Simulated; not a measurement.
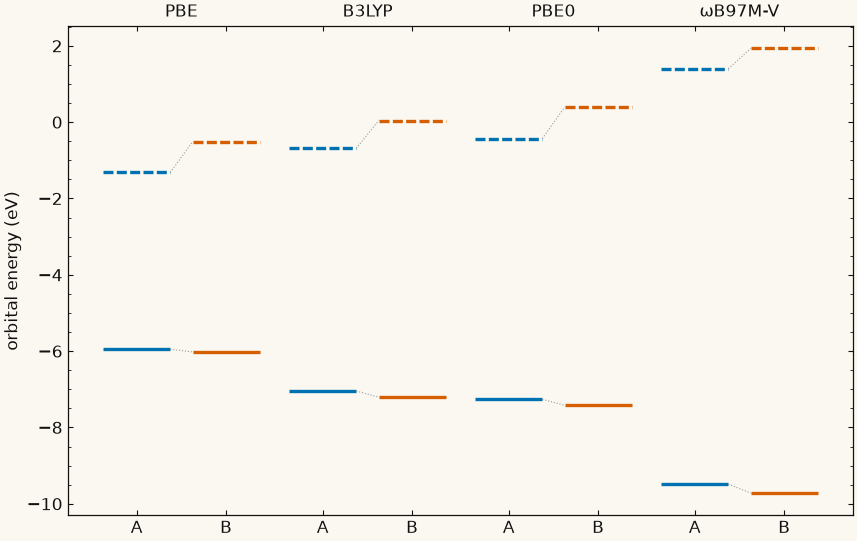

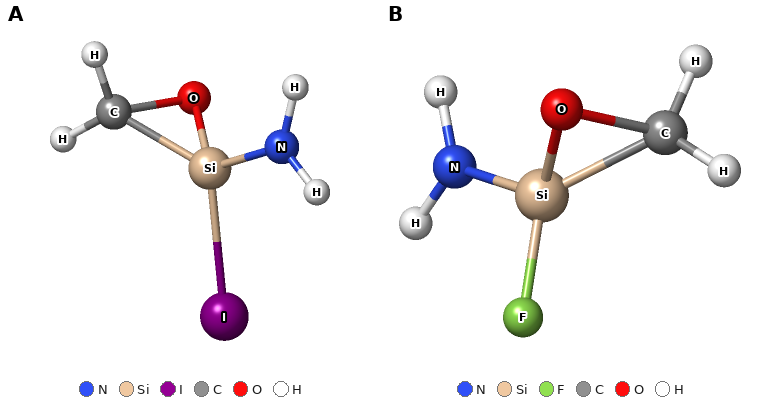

One change: A, CH₄INOSi (SMILES N[Si@@]1(I)CO1), becomes B, CH₄FNOSi (SMILES N[Si@@]1(F)CO1). I on Si is replaced by F. HOMO (solid) and LUMO (dashed) computed in def2-TZVPP at PBE0-D4/def2-TZVP geometries, both minima by their frequencies, gas phase. Empty levels above zero depend strongly on the basis.

### What does the change do to HOMO and LUMO?

PBE: the HOMO falls by 0.07 eV, the LUMO rises by 0.80 eV, and the separation goes from 4.64 to 5.50 eV. B3LYP: the HOMO falls by 0.16 eV, the LUMO rises by 0.73 eV, and the separation goes from 6.36 to 7.25 eV. PBE0: the HOMO falls by 0.16 eV, the LUMO rises by 0.82 eV, and the separation goes from 6.83 to 7.81 eV. ωB97M-V: the HOMO falls by 0.23 eV, the LUMO rises by 0.53 eV, and the separation goes from 10.89 to 11.65 eV.

### Do the functionals agree on the effect?

They agree on the direction for both levels; the HOMO shift lies between −0.23 and −0.07 eV and the LUMO shift between 0.53 and 0.82 eV, while the separations themselves differ by up to 6.3 eV between functionals.

Note: core potentials past krypton; spin-orbit coupling is left out, and with I it can shift these values.
